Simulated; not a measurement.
## Geometry relaxation of MoNH3F6 (part 1 of 2)

- system: MoNH3F6
- method: RHF/def2-SVP

The input holds or restrains some coordinates. It belongs to a series of runs on one base structure; here: pulled along the bonds that form and break, towards end B. Figures and captions count atoms from 1; the log counts them from 0 in places.

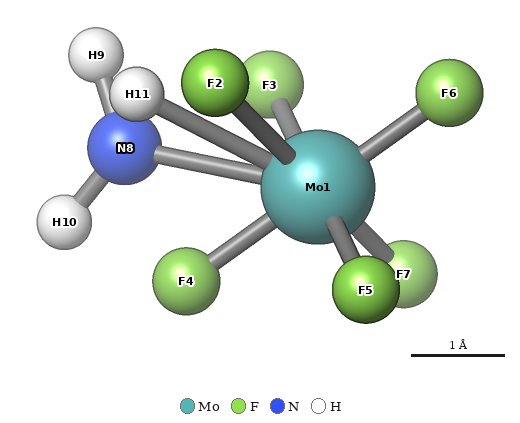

**Figure 1.** The structure as given in the input (ball-and-stick view, seen at a tilt; atoms are numbered from 1 in the order of the input). Sticks mark near contacts.

Key numbers:

| quantity | value |
| --- | --- |
| outcome | converged under the restraints of the input |
| total energy | −19588.2440 eV |
| mean-field energy | −19588.2440 eV |
| largest force (length of the vector) at the end, held atoms and coordinates included | 1.272 eV/Å |
| hardware | 4 threads of Arm Neoverse V2, 24 GiB of memory available, shared host |
| wall time | 32 s (CPU time 2 min) |
| peak memory | 0.45 GiB |

Notes:

The run takes a singlet; with an open-shell metal another spin state may lie lower.

Input:
```yaml
crystal:
  periodic: [false, false, false]
  atoms:
    - { symbol: Mo, position_ang: [0.0, 0.0, 0.0] }
    - { symbol: F, position_ang: [0.0, 0.0, 2.12] }
    - { symbol: F, position_ang: [1.77, 0.0, 0.0] }
    - { symbol: F, position_ang: [0.0, 1.77, 0.0] }
    - { symbol: F, position_ang: [-1.77, 0.0, 0.0] }
    - { symbol: F, position_ang: [0.0, -1.77, 0.0] }
    - { symbol: F, position_ang: [0.0, 0.0, -1.77] }
    - { symbol: "N", position_ang: [1.5115, 1.5746, 0.7252] }
    - { symbol: H, position_ang: [2.3506, 1.2781, 1.3011] }
    - { symbol: H, position_ang: [1.369, 2.5968, 0.4836] }
    - { symbol: H, position_ang: [0.8791, 0.9158, 1.8425] }
basis:
  gaussian: { orbitals: def2-SVP }
hamiltonian:
  xc: hf
relax:
  f_tol: 0.15
  max_steps: 25
  restrain:
    - { distance: [0, 7], at: 2.0, k: 30.0 }
    - { distance: [10, 1], at: 0.92, k: 30.0 }
    - { distance: [0, 1], at: 2.97, k: 30.0 }
    - { distance: [10, 7], at: 2.26, k: 30.0 }
```

Launched with:
```bash
dft run input.yaml --threads 4 --pin off --max-ram 5120MiB --backend cpu --events-out ev --progress --plain --runs-dir out
```

Output:
```
The last accepted step is kept in [file] (removed where the run ends without a failure and the disk answers)
Engine: dft, aarch64-unknown-linux-gnu
Functional definition: HF
  exchange = exact_x
  correlation = 0
1530 factors; integrals over basis functions are off by at most 4.1e-4 eV
mean field evaluation 1: about -19561.8597 eV, gradient 8.8e1 eV
mean field evaluation 2: about -19562.3024 eV, gradient 8.8e1 eV
mean field evaluation 4: about -19574.8714 eV, gradient 3.5e1 eV
mean field evaluation 8: about -19577.7391 eV, gradient 2.7e0 eV
mean field evaluation 16: about -19578.0170 eV, gradient 4.3e-2 eV
mean field evaluation 32: about -19577.9143 eV, gradient 3.0e0 eV
mean field evaluation 64: about -19575.6435 eV, gradient 5.8e0 eV
mean field evaluation 96: about -19575.7459 eV, gradient 2.1e0 eV
mean field evaluation 128: about -19573.1235 eV, gradient 1.4e1 eV
mean field -19578.01702765 eV, -719.4788553095 hartree, gradient 2.4e-5 eV, S^2 0.000000; 0 other end points of the search recorded, 0 dependent functions left out
the calculation of the forces begins
reference -19578.01702765 eV, -719.4788553095 hartree; 39, 39 occupied and 105, 105 virtual orbitals, 1530 factors
relax step   1: F+E_penalty+E_count = -19578.01702765 eV  Δ(F+E_penalty+E_count) = +0.000e0 eV  max|allowed force component| = 1.295e1 eV/Å  E_restraint = 24.35865771 eV  max|allowed force component, restraints' pulls added| = 2.171e1 eV/Å  Δτ_max = 0.0000 Å  (210 SCF iters, accepted)
  distance Mo 0 - N 7 = 2.3000 Å
  distance H 10 - F 1 = 1.2994 Å
  distance Mo 0 - F 1 = 2.1200 Å
  distance H 10 - N 7 = 1.4430 Å
these checks for a lower state are left out or cut short: starts, cluster_reference, orbital_swaps, neighbouring_geometries, increment
1530 factors; integrals over basis functions are off by at most 5.0e-4 eV
mean field -19580.20163181 eV, -719.5591380316 hartree, gradient 1.5e-5 eV, S^2 0.000000; 0 other end points of the search recorded, 0 dependent functions left out
[... from here on the field's lines of each further geometry are left out, up to the last ...]
relax step   2: F+E_penalty+E_count = -19580.20163181 eV  Δ(F+E_penalty+E_count) = -2.185e0 eV  max|allowed force component| = 8.771e0 eV/Å  E_restraint = 12.22086121 eV  max|allowed force component, restraints' pulls added| = 1.577e1 eV/Å  Δτ_max = 0.1946 Å  (100 SCF iters, accepted)
relax step   3: F+E_penalty+E_count = -19582.70648796 eV  Δ(F+E_penalty+E_count) = -2.505e0 eV  max|allowed force component| = 7.274e0 eV/Å  E_restraint = 4.70371511 eV  max|allowed force component, restraints' pulls added| = 1.072e1 eV/Å  Δτ_max = 0.1948 Å  (70 SCF iters, accepted)
relax step   4: F+E_penalty+E_count = -19585.23324041 eV  Δ(F+E_penalty+E_count) = -2.527e0 eV  max|allowed force component| = 3.460e0 eV/Å  E_restraint = 0.67261051 eV  max|allowed force component, restraints' pulls added| = 5.101e0 eV/Å  Δτ_max = 0.1957 Å  (62 SCF iters, accepted)
relax step   5: F+E_penalty+E_count = -19586.52539524 eV  Δ(F+E_penalty+E_count) = -1.292e0 eV  max|allowed force component| = 7.817e0 eV/Å  E_restraint = 0.02807434 eV  max|allowed force component, restraints' pulls added| = 7.283e0 eV/Å  Δτ_max = 0.1969 Å  (54 SCF iters, accepted)
relax step   6: F+E_penalty+E_count = -19587.28810213 eV  Δ(F+E_penalty+E_count) = -7.627e-1 eV  max|allowed force component| = 1.749e0 eV/Å  E_restraint = 0.03996826 eV  max|allowed force component, restraints' pulls added| = 2.210e0 eV/Å  Δτ_max = 0.1947 Å  (47 SCF iters, accepted)
relax step   7: F+E_penalty+E_count = -19587.60092201 eV  Δ(F+E_penalty+E_count) = -3.128e-1 eV  max|allowed force component| = 1.533e0 eV/Å  E_restraint = 0.04808183 eV  max|allowed force component, restraints' pulls added| = 1.231e0 eV/Å  Δτ_max = 0.2000 Å  (54 SCF iters, accepted)
relax step   8: F+E_penalty+E_count = -19587.84713705 eV  Δ(F+E_penalty+E_count) = -2.462e-1 eV  max|allowed force component| = 1.309e0 eV/Å  E_restraint = 0.05271897 eV  max|allowed force component, restraints' pulls added| = 9.714e-1 eV/Å  Δτ_max = 0.1998 Å  (46 SCF iters, accepted)
relax step   9: F+E_penalty+E_count = -19588.03204930 eV  Δ(F+E_penalty+E_count) = -1.849e-1 eV  max|allowed force component| = 1.247e0 eV/Å  E_restraint = 0.04088192 eV  max|allowed force component, restraints' pulls added| = 6.976e-1 eV/Å  Δτ_max = 0.1951 Å  (46 SCF iters, accepted)
relax step  10: F+E_penalty+E_count = -19588.16561209 eV  Δ(F+E_penalty+E_count) = -1.336e-1 eV  max|allowed force component| = 1.039e0 eV/Å  E_restraint = 0.03571432 eV  max|allowed force component, restraints' pulls added| = 6.167e-1 eV/Å  Δτ_max = 0.1997 Å  (45 SCF iters, accepted)
relax step  11: F+E_penalty+E_count = -19588.23089967 eV  Δ(F+E_penalty+E_count) = -6.529e-2 eV  max|allowed force component| = 9.801e-1 eV/Å  E_restraint = 0.02656313 eV  max|allowed force component, restraints' pulls added| = 2.998e-1 eV/Å  Δτ_max = 0.1996 Å  (55 SCF iters, accepted)
relax step  12: F+E_penalty+E_count = -19588.07711526 eV  Δ(F+E_penalty+E_count) = +1.538e-1 eV  max|allowed force component| = 3.832e0 eV/Å  E_restraint = 0.07851293 eV  max|allowed force component, restraints' pulls added| = 5.473e0 eV/Å  Δτ_max = 0.1850 Å  (48 SCF iters, rejected (line search))
the calculation of the forces begins
reference -19588.24397076 eV, -719.8546885368 hartree; 39, 39 occupied and 105, 105 virtual orbitals, 1535 factors
relax step  13: F+E_penalty+E_count = -19588.24397076 eV  Δ(F+E_penalty+E_count) = -1.307e-2 eV  max|allowed force component| = 7.858e-1 eV/Å  E_restraint = 0.02881719 eV  max|allowed force component, restraints' pulls added| = 8.079e-2 eV/Å  Δτ_max = 0.0803 Å  (48 SCF iters, accepted)
```

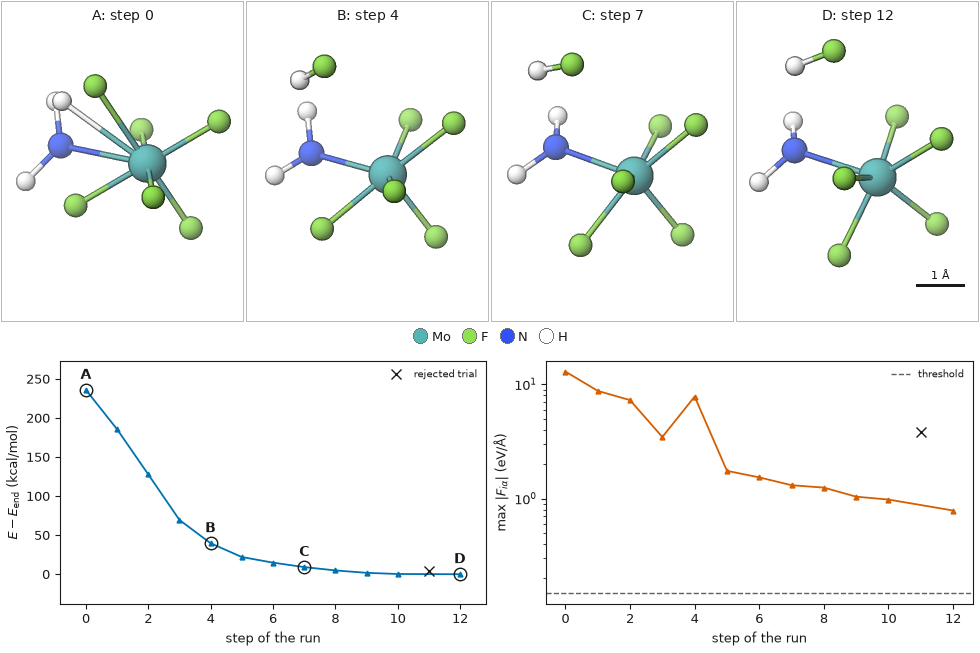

**Figure 2.** Frames of the restrained relaxation (ball-and-stick view, seen at a tilt) above the curves, on which the letters mark them (the first geometry is step 0 here and step 1 in the log).

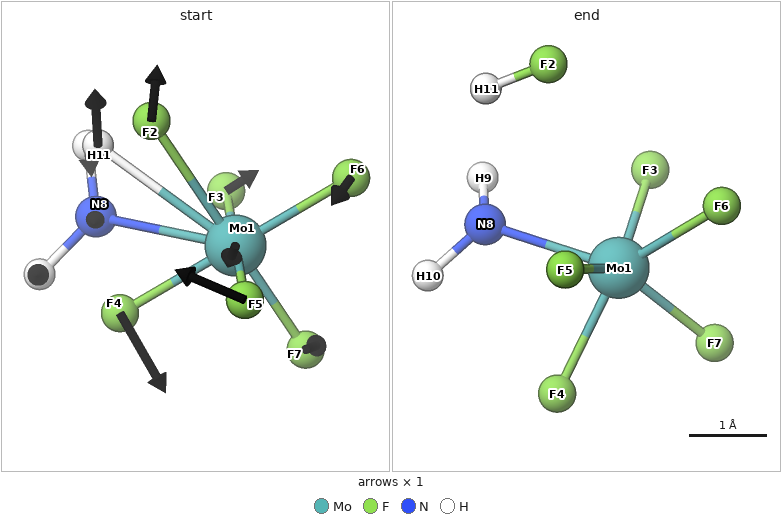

**Figure 3.** Before (left) and after (right) the restrained relaxation, at one scale (ball-and-stick view, seen at a tilt). The black arrows give the displacements, at true length. Over 12 geometry steps the energy falls by 235.8 kcal/mol. Largest force component: 13 eV/Å at the start, 0.79 eV/Å at the end. The line search rejected the trial step at point 11 (counted from 0) and went back. The largest move after the best rigid fit is that of F4, 1.22 Å. By element the largest moves are F 1.22 Å, H 0.95 Å, Mo 0.49 Å, N 0.31 Å. Distances before and after: Mo1–F2 2.120 → 2.971 Å, Mo1–H11 2.237 → 3.001 Å, F2–H11 1.299 → 0.910 Å, Mo1–N8 2.300 → 1.957 Å. New bonds form: F2–H11 (1.30 → 0.91 Å). Bonds break: Mo1–F2 (2.12 → 2.97 Å). Among the angles that change: F3–Mo1–F4 90.0° → 136.0°, F3–Mo1–F5 180.0° → 136.1°, F5–Mo1–F7 90.0° → 133.9°. (Atoms are counted from 1 in the order of the input.)

```
  distance Mo 0 - N 7 = 1.9575 Å
  distance H 10 - F 1 = 0.9102 Å
  distance Mo 0 - F 1 = 2.9715 Å
  distance H 10 - N 7 = 2.2638 Å
1535 factors; integrals over basis functions are off by at most 1.0e-3 eV
mean field -19588.24397076 eV, -719.8546885368 hartree, gradient 8.9e-6 eV, S^2 0.000000; 1 other end points of the search recorded, 0 dependent functions left out
the calculation of the forces begins
reference -19588.24397076 eV, -719.8546885368 hartree; 39, 39 occupied and 105, 105 virtual orbitals, 1535 factors
Total energy: -19588.24397076 eV, -719.8546885368 hartree
Atom 0 at     0.224638     0.297851    -0.309425 Å, force     0.721858     0.785823     0.691499 eV/Å
Atom 1 at     0.516979    -0.417920     2.559722 Å, force     0.079965     0.303314     0.093539 eV/Å
Atom 2 at     1.841370    -0.506408    -0.031739 Å, force     0.010682     0.004417    -0.024520 eV/Å
Atom 3 at    -0.364173     1.812439    -1.147783 Å, force    -0.009836     0.050682    -0.047377 eV/Å
Atom 4 at    -1.247894     0.638951     0.683011 Å, force    -0.069077     0.007618     0.030200 eV/Å
Atom 5 at    -0.364434    -1.397313    -0.053452 Å, force    -0.034610    -0.019882    -0.007480 eV/Å
Atom 6 at     0.493230    -0.139753    -2.037503 Å, force     0.010462    -0.011154    -0.003122 eV/Å
Atom 7 at     1.215028     1.598839     0.766798 Å, force    -0.642683    -0.754503    -0.748909 eV/Å
Atom 8 at     2.191050     1.441280     0.941917 Å, force     0.024922    -0.008042    -0.033761 eV/Å
Atom 9 at     0.939323     2.562103     0.677339 Å, force     0.009573     0.012023     0.020166 eV/Å
Atom 10 at     0.665083     0.475230     2.653515 Å, force    -0.101257    -0.370297     0.029767 eV/Å
Dipole moment:     0.448616     0.861267     0.337040 e Å
```
